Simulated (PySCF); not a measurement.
# C2H3HgN (Hg(MeCN)2+): the cost of one run

Computed with PySCF 2.14.0. Level: PBE0, Hg def2-SVP with ECP60, N def2-SVP, C def2-SVP, H def2-SVP; scalar-relativistic core potentials, no spin–orbit coupling.

1 further run of the same task is left out (for a known fault of the program).

### 1 The starting structure

7 atoms, charge 2, spin multiplicity 1.

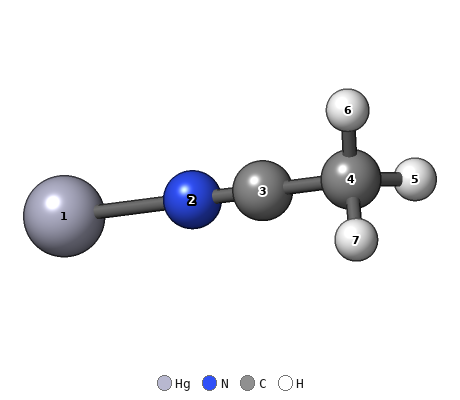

As it starts; mercury light grey, nitrogen blue, carbon grey, hydrogen white; atoms are numbered from 1 in the order of the file.

Geometry (Å):

```xyz
7

Hg    0.0000    0.0000    0.0000
N     0.0000    0.0000    2.1200
C     0.0000    0.0000    3.2800
C     0.0000    0.0000    4.7400
H    -1.0277    0.0000    5.1033
H     0.5138   -0.8900    5.1033
H     0.5138    0.8900    5.1033
```

Formal oxidation states: Hg +2.

### 2 SCF at the start, singlet

run.py (the lines that set the calculation)

```python
mol = gto.M(atom='''
Hg     0.00000     0.00000     0.00000
N      0.00000     0.00000     2.12000
C      0.00000     0.00000     3.28000
C      0.00000     0.00000     4.74000
H     -1.02770     0.00000     5.10330
H      0.51380    -0.89000     5.10330
H      0.51380     0.89000     5.10330''',
    basis={'Hg': 'def2-SVP', 'N': 'def2-SVP', 'C': 'def2-SVP', 'H': 'def2-SVP'},
    ecp={'Hg': 'def2-SVP'},
    charge=2, spin=0)
mf = dft.RKS(mol, xc='PBE0')
mf.grids.atom_grid = (50, 194)
mf = mf.density_fit()  # fitting sets: Hg def2-universal-JKFIT, N def2-universal-JKFIT, C def2-universal-JKFIT, H def2-universal-JKFIT
mf.conv_tol = 1e-08; mf.max_cycle = 55
mf.kernel(dm0)  # dm0: free metal ions and neutral atoms
```

On the command line:

```sh
$ OMP_NUM_THREADS=2 python run.py
```

What time and memory should one allow on 2 threads of Intel Xeon Platinum 8488C (Sapphire Rapids), shared host?

About 2 s, with a peak of 0.45 GiB.
